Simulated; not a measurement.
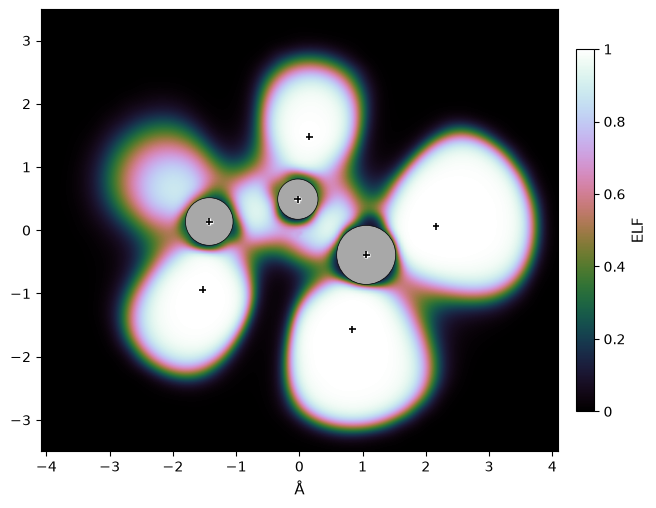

The ELF on a plane through atoms (crosses mark nuclei in the plane; grey discs cover the cores).

All numbers below come from RKS PBE0-D4/def2-TZVPP.

Candidates:
A. CH6BN···HF
B. C2H7GaO
C. AlBFH3Si

Question: Which candidate gave the map?

Answer: Candidate A: CH6BN···HF on the plane of atoms N2, B1 and H5, which holds B, N, C and H. B–N (1.39 Å): the ELF peaks at about 0.95 between the atoms: a short, strongly polar bond. C–N (1.45 Å): the ELF peaks at about 0.95 between the atoms (localised, covalent bonding).

Cost: 3 timed runs behind this (PBE0-D4/def2-TZVPP; inputs of 7 to 11 atoms) took 1.6 to 3.4 s of wall time each, on 2 to 4 threads of Intel Xeon 6975P-C or Intel Xeon at 2.5 GHz. The hosts were shared, and the program was a development build.
